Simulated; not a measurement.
# Run report: NdS, single-point calculation

- system: NdS (Pm-3m, 4 atoms in the cell)
- method: DFT PBE, scalar-relativistic, plane waves, PAW, no spin polarisation

The structure was built on a prototype by a generator; it need not be a known phase. It belongs to a series of runs on one base structure; here: no spin polarisation. Figures and captions count atoms from 1; the log counts them from 0 in places.

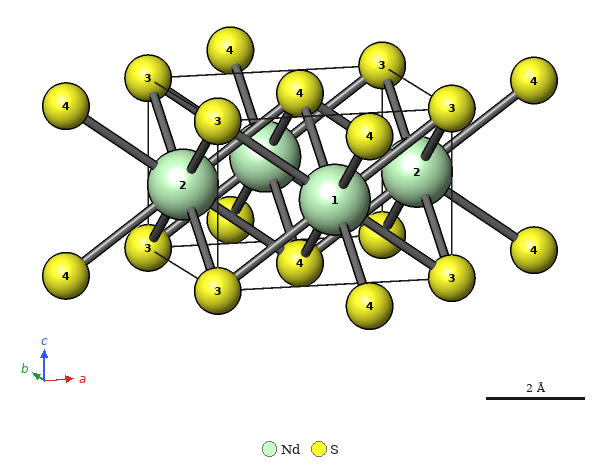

The structure (ball-and-stick view of the cell of the calculation, seen slightly off an axis; bonded neighbours outside the cell are drawn too; atoms are numbered from 1 in the order of the input). An atom can appear more than once, as a periodic image.

### Input file
```yaml
crystal:
  lattice:
    - [5.0204811054, 0.0, 0.0]
    - [0.0, 5.0204811054, 0.0]
    - [0.0, 0.0, 3.5496904498]
  atoms:
    - { symbol: Nd, position: [0.5, 0.0, 0.5] }
    - { symbol: Nd, position: [0.0, 0.5, 0.5] }
    - { symbol: S, position: [0.0, 0.0, 0.0] }
    - { symbol: S, position: [0.5, 0.5, 0.0] }
basis:
  ecutwfc: 420
  ecutrho_ratio: 4
kpoints:
  mp_grid: { grid: [8, 8, 10] }
hamiltonian:
  xc: pbe
scf:
  occupations: { method: gaussian, width: 0.05 }
output:
  forces: true
  stress: true
  eigenvalues: true
```

Launch command:
```bash
dft run input.yaml --threads 2 --pin off --max-ram 2662MiB --backend cpu --events-out ev --progress --plain --runs-dir out
```

### Output
```
band count auto-derived: 36 (N_el = 40.0; filled up to band 20; 24 by the electrons, moments and atoms)
Engine: dft, aarch64-unknown-linux-gnu
Pseudopotentials: kind: paw
Pseudopotential: Nd, paw, valence charge 14, recommended cutoff 420 eV (normal), Nd.paw
Pseudopotential: S, paw, valence charge 6, recommended cutoff 420 eV (normal), S.paw
Functional definition: PBE
  parameter kappa = 0.804
  parameter beta = 0.06672455060314922
  exchange = pbe_x(kappa = kappa, mu = beta*pi^2/3)
  correlation = pbe_c(beta = beta)
Crystal: 4 atoms, lattice volume = 89.471 Å³
Basis set: ecut = 420 eV, 1767 PW (Γ), exchange–correlation on 72×72×48 points (8 copies of the dense FFT grid, shifted against one another)
Bands: 36, of which v1, the nominal top of the filled ones, is band 20 counted from 1 (19 counted from 0)
Symmetry: 32 space group operations
Space group: P4/mmm (ITA 123), of the structure as read, at distance tolerance 4.5e-5 Å
k-points: 90 of 640
Non-local potential: Nd, projectors of the file, l = 0: 3, l = 1: 2, l = 2: 2, l = 3: 3
Non-local potential: S, projectors of the file, l = 0: 2, l = 1: 2, l = 2: 2
PAW form: soft (Blöchl's): semilocal exchange-correlation on the pseudo side does not see the compensation charge
PAW one-centre angular grid: Nd, 590 points (default); XC on 64 Gauss nodes
PAW one-centre angular grid: S, 110 points (default); XC on 64 Gauss nodes
Initial density: superposition of atomic densities (neutral atoms: chi_scale 0, normalization atom), corrected by the library's trained network
Initial wavefunctions: pseudopotential atomic-orbital guess
Functional: x = pbe(κ = 0.804, μ = 0.2195149727645171), c = pbe(β = 0.06672455060314922)
SCF iter   1: F=—  HF=-16469.109254 eV  |F-HF|=—  |Δ(HF+E_count)|=         —  Δρ=2.08e-2  dr2=3.38e-1  ethr=1.77e-3  ⟨swp⟩=6.4  Hψ=14316  notcnv=0  defer=5
preconditioner: auto → Kerker (q_TF=auto, 2.386 Å⁻¹)  [metal: Δε(μ)=0.001 eV  Ē_g=10.182 eV  σ=0.050 eV  W_gap=0.01  n_scr=18 (ndim 8)  ℏωp=23.6 eV  f_vac=0.000  D(μ)=86.42/eV (n_scr^D=3482)]
SCF iter   2: F=—  HF=-16469.091565 eV  |F-HF|=—  |Δ(HF+E_count)|=   1.77e-2  Δρ=1.19e-2  dr2=1.13e-1  ethr=8.44e-4  ⟨swp⟩=1.9  Hψ=4318  notcnv=0  defer=8
SCF iter   3: F=—  HF=-16469.089796 eV  |F-HF|=—  |Δ(HF+E_count)|=   1.77e-3  Δρ=9.61e-3  dr2=7.55e-2  ethr=2.82e-4  ⟨swp⟩=1.1  Hψ=3007  notcnv=0  defer=37
SCF iter   4: F=—  HF=-16469.105505 eV  |F-HF|=—  |Δ(HF+E_count)|=   1.57e-2  Δρ=1.72e-2  dr2=9.84e-2  ethr=1.89e-4  ⟨swp⟩=1.9  Hψ=3258  notcnv=0  defer=42
SCF iter   5: F=—  HF=-16469.116703 eV  |F-HF|=—  |Δ(HF+E_count)|=   1.12e-2  Δρ=1.05e-2  dr2=3.84e-2  ethr=1.89e-4  ⟨swp⟩=2.0  Hψ=3563  notcnv=0  defer=42
SCF iter   6: F=—  HF=-16469.117567 eV  |F-HF|=—  |Δ(HF+E_count)|=   8.63e-4  Δρ=4.55e-3  dr2=5.90e-3  ethr=9.59e-5  ⟨swp⟩=2.0  Hψ=3638  notcnv=0  defer=69
SCF iter   7: F=—  HF=-16469.127139 eV  |F-HF|=—  |Δ(HF+E_count)|=   9.57e-3  Δρ=3.84e-3  dr2=3.03e-3  ethr=1.47e-5  ⟨swp⟩=2.0  Hψ=3588  notcnv=0  defer=86
SCF iter   8: F=—  HF=-16469.126757 eV  |F-HF|=—  |Δ(HF+E_count)|=   3.82e-4  Δρ=1.23e-3  dr2=6.45e-4  ethr=7.57e-6  ⟨swp⟩=1.0  Hψ=3196  notcnv=0  defer=135
SCF iter   9: F=—  HF=-16469.126920 eV  |F-HF|=—  |Δ(HF+E_count)|=   1.63e-4  Δρ=3.26e-4  dr2=1.86e-5  ethr=1.61e-6  ⟨swp⟩=1.0  Hψ=3011  notcnv=0  defer=149
SCF iter  10: F=—  HF=-16469.126968 eV  |F-HF|=—  |Δ(HF+E_count)|=   4.86e-5  Δρ=6.80e-5  dr2=1.82e-6  ethr=4.65e-8  ⟨swp⟩=2.3  Hψ=4464  notcnv=0  defer=179
SCF iter  11: F=—  HF=-16469.127192 eV  |F-HF|=—  |Δ(HF+E_count)|=   2.24e-4  Δρ=3.89e-5  dr2=1.97e-7  ethr=4.56e-9  ⟨swp⟩=2.2  Hψ=4554  notcnv=0  defer=182
SCF iter  12: F=-16469.127193 eV  HF=-16469.127193 eV  |F-HF|=3.58e-9  |Δ(HF+E_count)|=   9.46e-7  Δρ=7.44e-6  dr2=1.31e-8  ethr=2.50e-10  ⟨swp⟩=9.9  Hψ=12782  notcnv=0
SCF 1 converged in 12 iterations: F = -16469.127193 eV  dr2 = 1.31e-8
  greatest PAW one-centre occupation: 0.983 electrons in one spin orbital (limit 2), on the Nd atom at site 1 (counted from 0), in its partial waves of l = 0
```

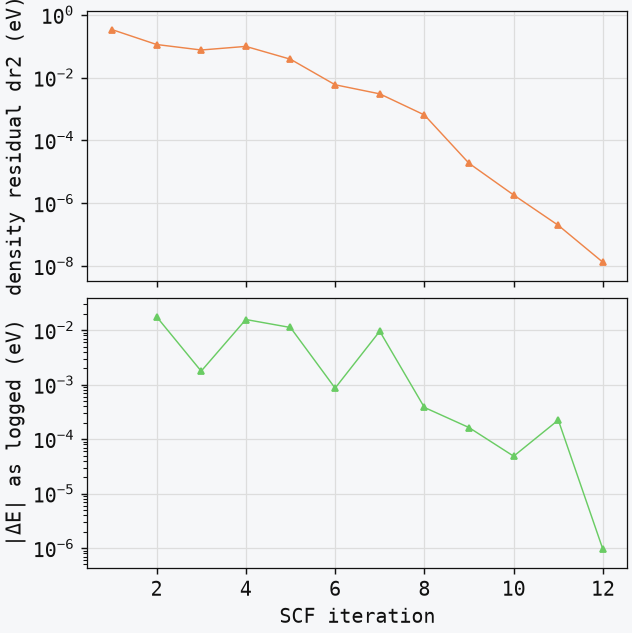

Convergence of the self-consistent field: density residual dr2 and size of the energy change against the SCF iteration. The residual falls almost steadily, with no more than small rises.

```
SCF converged after 12 iterations
Free energy (F): -16469.127193 eV
Harris-Foulkes:  -16469.127193 eV  (|F-HF|=3.58e-9)
Internal energy: -16469.037864 eV  (E = F + TS)
E sigma→0 (E₀):  -16469.082529 eV
Entropy (-TS):   -0.089329 eV (-22.332 meV/atom)
Fermi energy:    13.186897 eV
--- Per-component energies (eV) ---
  E_band       = 53.605206
  E_kinetic    = 935.647014
  E_local      = -1469.719584  (includes V_loc(G=0)·N_el)
  E_nonlocal   = 153.351742
  E_hartree    = 577.386387
  E_xc         = -644.843631
  E_vxc        = -662.175333  (∫ρ·V_xc dr)
  E_paw        = -12804.267435  (= ΣΔE_a)
  E_vpaw       = -58.273706  (= ΣTr[D̂ρ^β])
  E_aug_tail   = 0.000003  (compensation charges beyond the density's cutoff)
  E_ewald      = -3216.592360
  E_smearing   = -0.089329  (= −TS)
  E_closure    = -0.000000  (closes the sum)
  Σ components = -16469.127193   (vs F -16469.127193, Δ=0.00e0)
--- Forces (eV/Å), atoms counted from 1 ---
  atom   1  Nd     0.00000000     0.00000000     0.00000000
  atom   2  Nd     0.00000000     0.00000000     0.00000000
  atom   3  S      0.00000000     0.00000000     0.00000000
  atom   4  S      0.00000000    -0.00000000     0.00000000
  max |Σ_I F_I| component: 4.75e-29 eV/Å
--- Stress (GPa, compression-positive) ---
       -5.877812      -0.000000       0.000000
        0.000000      -5.877812       0.000000
        0.000000       0.000000      -5.867181
  P = ⅓ Tr σ = -5.8743 GPa (-58.743 kbar)
--- Band table (eV; the first three rows and the last of 90) ---
  k-point 0: bands = ["-24.1621", "-24.0249", "-5.8889", "-5.8889", "-5.1489", "-5.1489", "-5.1487", "-4.9635", "-0.7811", "-0.0015", "9.0340", "9.0340", "10.7579", "10.7579", "10.7589", "10.8826", "11.9876", "11.9876", "12.6780", "13.1997", "13.1997", "13.2050", "13.2955", "13.2955", "13.2960", "13.4662", "13.4662", "13.4941", "13.5252", "13.6805", "13.6841", "13.6841", "13.6845", "14.7071", "15.1708", "15.1708"]
  k-point 1: bands = ["-24.1554", "-24.0188", "-5.8739", "-5.8739", "-5.2691", "-5.1393", "-5.1393", "-5.0420", "-0.6598", "0.0500", "8.8595", "8.8595", "10.1645", "10.3946", "10.7048", "10.7048", "12.0571", "12.3772", "12.9255", "13.1963", "13.2047", "13.2047", "13.2933", "13.3001", "13.3001", "13.4644", "13.4659", "13.4659", "13.5219", "13.5880", "13.6479", "13.6479", "13.7730", "15.4145", "15.4145", "15.4984"]
  k-point 2: bands = ["-24.1378", "-24.0029", "-5.8343", "-5.8343", "-5.5604", "-5.2415", "-5.1141", "-5.1141", "-0.3537", "0.1920", "8.4451", "8.4451", "9.1218", "9.4056", "10.5615", "10.5615", "12.2534", "12.8839", "13.1739", "13.2046", "13.2173", "13.2173", "13.2839", "13.3080", "13.3080", "13.3237", "13.4695", "13.4695", "13.5134", "13.5722", "13.5722", "14.2844", "14.2860", "16.0461", "16.0461", "16.8501"]
  k-point 89: bands = ["-24.0248", "-24.0248", "-5.8894", "-5.8894", "-5.8888", "-5.8888", "-4.9635", "-4.9635", "-0.0013", "-0.0013", "9.0339", "9.0339", "9.0341", "9.0341", "10.8817", "10.8817", "12.6787", "12.6787", "13.1998", "13.1998", "13.2000", "13.2000", "13.4663", "13.4663", "13.4666", "13.4666", "13.4937", "13.4937", "13.5248", "13.5248", "13.6805", "13.6805", "14.7056", "14.7056", "15.1693", "15.1693"]
```

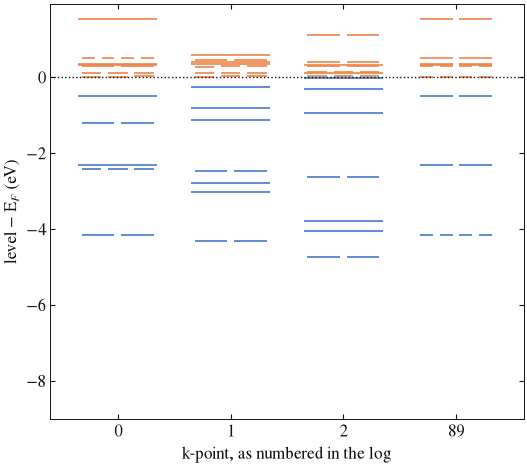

Kohn–Sham levels near the Fermi level (dotted) at the few k-points that the log prints; levels within 0.02 eV of each other stand side by side. The system is metallic on the full mesh.

### Results in brief

| quantity | value |
| --- | --- |
| outcome | converged |
| space group (tolerance 0.01 Å) | Pm-3m (221) |
| electrons treated | 40 |
| free energy | −16469.1272 eV |
| Fermi energy | 13.187 eV |
| gap on the k-point mesh | none (metallic) |
| pressure | −5.87 GPa |
| largest force (length of the vector) | under 0.001 eV/Å |
| hardware | 2 threads of Arm Neoverse V2, 24 GiB of memory available, shared host |
| wall time | 7.6 s (CPU time 15 s) |
| peak memory | 0.5 GiB |

### Notes

The f shell of Nd is treated without spin polarisation, U or a localised state, so a metallic result may be an artefact of the set-up. The cell is under a tension of 5.9 GPa at this level, so it is not at its equilibrium volume.
